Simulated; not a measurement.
In doubt: masses and optical values from hybrid runs of this build are listed as unsure (in some of the runs), which bears on the screening that GW takes from such a start.

Consider C3N (honeycomb, ordered).

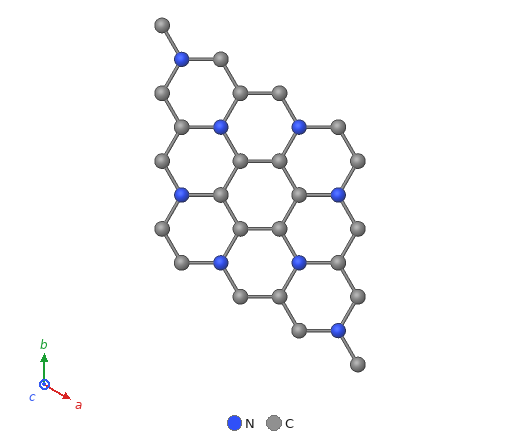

The structure (nitrogen blue, carbon grey). 2×2×1 cells are drawn.

The cell holds 8 atoms: 2 N and 6 C. Cell: a = 4.859 Å, b = 4.859 Å, c = 23.200 Å, α = 90.0°, β = 90.0°, γ = 120.0°. Vacuum lies along c.

```
N C
1.0
     4.85944    0.00000    0.00000
    -2.42972    4.20840    0.00000
     0.00000    0.00000   23.20000
N C
2 6
Direct
  0.33333 0.66667 0.50000
  0.66667 0.33333 0.50000
  0.16665 0.33330 0.50000
  0.33330 0.16665 0.50000
  0.16665 0.83335 0.50000
  0.83335 0.16665 0.50000
  0.66670 0.83335 0.50000
  0.83335 0.66670 0.50000
```

The structure was relaxed with PBE. The runs that relaxed it are not among those shown.

Gaps computed with an electronic-structure code without a self-energy: HSE06 1.07 eV, r2SCAN 0.54 eV and PBE0 1.79 eV.

Q: Estimate the G0W0@HSE06 gap with 3×3×1 mesh, 151 empty bands, screening to 27 eV, PAW set soft_1 files.

About 1.86 eV: on its mesh the run moves the gap from 1.36 eV by +0.51 eV. Among the scalar-relativistic levels given, PBE0 is nearest (−0.07 eV). Bands and cutoff are finite, so the gap is not at the basis limit. The miss can reach some tenths of an eV and take either sign; the mesh is an error of its own. Mesh or cutoff lie under what a gap needs, so these runs test behaviour and cost; their gaps are not to be quoted. The mesh in the plane is coarse for a sheet; gap and any exciton binding can still move on denser ones.

Measured cost of this study's runs, whether or not they are used above (C3N, 8 atoms), all on 4 threads of Arm Neoverse V1, shared host:

| run | level | k-mesh | cutoff | empty bands | screening cutoff | frequencies | wall time |
| --- | --- | --- | --- | --- | --- | --- | --- |
| SCF and bands | HSE06 | 3×3×1 | 420 eV | – | – | – | 51 s |
| SCF and bands | r2SCAN | 6×6×1 | 500 eV | – | – | – | 6.7 s |
| G0W0 | HSE06 | 3×3×1 | 420 eV | 151 | 27 eV | contour deformation | 1.9 min |
| SCF and bands | PBE0 | 3×3×1 | 420 eV | – | – | – | 49 s |

[Paths, hosts, dates, memory and timing lines, banners, echoed tables and standing remarks are left out of the program output.]

[Logs are printed without paths, hosts, clocks, repeated set-up lines and the standing remarks that a program may print on its own settings, such as how far it seeks lower states.]

[Runs of the session that timed out or met a known fault of the program may be left out.]

[Cells called generated may have been cut or substituted from an entry of the Crystallography Open Database or the Materials Project.]

[Hosts, paths, dates, database ids (printed as entryN), source tags and the programs' standing remarks are cut or masked in the printed files.]
